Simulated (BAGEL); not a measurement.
# UHF/6-31+G(d) (density fitting with svp-jkfit, spherical functions) run of SiF3 (SMILES F[Si](F)F)

Aim: the vertical electron affinity of SiF3 at UHF/6-31+G* (density fitting with svp-jkfit, spherical functions), from 2 runs. 

The results are computed with BAGEL 1.2.2.

## Step 1: The structure to begin with

The species is SiF3 (4 atoms), meant as a doublet with charge 0. SMILES: `F[Si](F)F`. The shape is that of a GFN2-xTB optimisation.

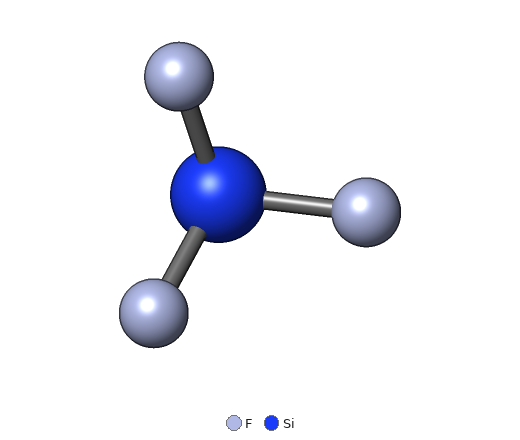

Viewed from a chosen angle; fluorine light blue, silicon blue.

## Step 2: The energy at UHF/6-31+G(d) (density fitting with svp-jkfit, spherical functions)

File input.json:

```json
{ "bagel" : [

{
  "title" : "molecule",
  "basis" : "6-31+gs.json",
  "df_basis" : "svp-jkfit",
  "angstrom" : true,
  "geometry" : [
    { "atom" : "F", "xyz" : [       0.787890,      -0.508980,       1.119030 ] },
    { "atom" : "Si", "xyz" : [      -0.325240,       0.244050,       0.268860 ] },
    { "atom" : "F", "xyz" : [      -0.962750,      -0.889100,      -0.646850 ] },
    { "atom" : "F", "xyz" : [       0.500100,       1.154030,      -0.741040 ] }
  ]
},

{
  "title" : "uhf",
  "nopen" : 1
},

{
  "title" : "print",
  "file" : "orbitals.molden",
  "orbitals" : true
}

]}
```

The basis set 6-31+G* is read from a file made from the Basis Set Exchange's data (not shown).

The run is started by

```
$ BAGEL_NUM_THREADS=1 BAGEL input.json > input.out
```

Log:

```text
* using 1 threads per process

  ===============================================================
  ===============================================================

  *** Geometry ***

  { "atom" : "F", "xyz" : [      1.488896,     -0.961833,      2.114660 ] },
  { "atom" : "Si", "xyz" : [     -0.614615,      0.461188,      0.508072 ] },
  { "atom" : "F", "xyz" : [     -1.819334,     -1.680155,     -1.222369 ] },
  { "atom" : "F", "xyz" : [      0.945052,      2.180801,     -1.400363 ] },

  Number of auxiliary basis functions:      359

  Since a DF basis is specified, we compute 2- and 3-index integrals:
    o Being stored without compression. Storage requirement is 0.017 GB

  Number of basis functions:       76
  Number of electrons      :       41

    * METHOD: MOLECULE                             0.10

  *** Open-shell HF ***

  === Nuclear Repulsion ===
   176.9335429272

      * DIIS with orbital gradients will be used.

  === UHF iteration (6-31+gs.json) ===
      0       -586.88694654          0.07268486           0.07
      1       -587.17363990          0.05567660           0.07
      2       -587.30693262          0.03341366           0.07
      3       -587.39229737          0.00140124           0.07
      4       -587.39303598          0.00026525           0.07
      5       -587.39308204          0.00007283           0.07
      6       -587.39308874          0.00002143           0.07
      7       -587.39308985          0.00000878           0.07
      8       -587.39309005          0.00000338           0.07
      9       -587.39309007          0.00000150           0.07
     10       -587.39309007          0.00000036           0.07
     11       -587.39309007          0.00000012           0.07
     12       -587.39309007          0.00000004           0.07
     13       -587.39309007          0.00000002           0.07
     14       -587.39309007          0.00000001           0.07
    * SCF iteration converged.

    * S^2 (UHF) is 0.7519

    * Permanent dipole moment:
           (    0.627539,    -0.469017,    -0.517682) a.u.

    * METHOD: UHF                                  1.14

    * METHOD: PRINT                                0.01

  ===============================================================
```

It took 1.4 s on 1 thread of Arm Neoverse V2, shared host; peak memory 0.14 GiB.

## Step 3: The singlet anion

Edit input.json of step 2 so:

```diff
@@ -16,4 +16,4 @@
 {
-  "title" : "uhf",
-  "nopen" : 1
+  "title" : "hf",
+  "charge" : -1
 },
```

The basis set 6-31+G* is read from a file made from the Basis Set Exchange's data (not shown).

The run is started by

```
$ BAGEL_NUM_THREADS=1 BAGEL input.json > input.out
```

Log:

```text
* using 1 threads per process

  ===============================================================
  ===============================================================

  *** Geometry ***

  { "atom" : "F", "xyz" : [      1.488896,     -0.961833,      2.114660 ] },
  { "atom" : "Si", "xyz" : [     -0.614615,      0.461188,      0.508072 ] },
  { "atom" : "F", "xyz" : [     -1.819334,     -1.680155,     -1.222369 ] },
  { "atom" : "F", "xyz" : [      0.945052,      2.180801,     -1.400363 ] },

  Number of auxiliary basis functions:      359

  Since a DF basis is specified, we compute 2- and 3-index integrals:
    o Being stored without compression. Storage requirement is 0.017 GB

  Number of basis functions:       76
  Number of electrons      :       41

    * METHOD: MOLECULE                             0.10

  *** RHF ***

  === Nuclear Repulsion ===
   176.9335429272

      * DIIS with orbital gradients will be used.

  === RHF iteration (6-31+gs.json) ===
      0       -586.86711883          0.03820366           0.04
      1       -587.18332640          0.02917179           0.03
      2       -587.42405397          0.00236239           0.04
      3       -587.42850919          0.00045583           0.04
      4       -587.42879414          0.00015969           0.04
      5       -587.42882786          0.00003105           0.04
      6       -587.42882881          0.00000657           0.04
      7       -587.42882886          0.00000182           0.04
      8       -587.42882886          0.00000070           0.04
      9       -587.42882886          0.00000016           0.04
     10       -587.42882886          0.00000006           0.03
     11       -587.42882886          0.00000002           0.04
     12       -587.42882886          0.00000001           0.04
    * SCF iteration converged.

    * Permanent dipole moment:
           (   -0.799637,     0.603474,     0.663024) a.u.

    * METHOD: HF                                   0.56

    * METHOD: PRINT                                0.01

  ===============================================================
```

Wall time 0.87 s (1 thread of Arm Neoverse V2, shared host); peak memory 0.14 GiB.

## Step 4: Outcome

Level: UHF/6-31+G* (density fitting with svp-jkfit, spherical functions).

| quantity | value |
| --- | --- |
| doublet SiF3: total energy | -587.39309 Eh |
| doublet SiF3: dipole moment | 2.39 D |
| doublet SiF3: ⟨S²⟩ | 0.752 |
| singlet anion: total energy | -587.42883 Eh |
| singlet anion: HOMO energy | -2.05 eV |
| singlet anion: LUMO energy | 5.77 eV |
| singlet anion: HOMO–LUMO gap (to an unbound level, set by the basis) | 7.82 eV |
| vertical electron affinity (to the singlet anion) | 0.973 eV |

**Reading.** At fixed nuclei the extra electron is bound by 0.97 eV (22.4 kcal/mol).
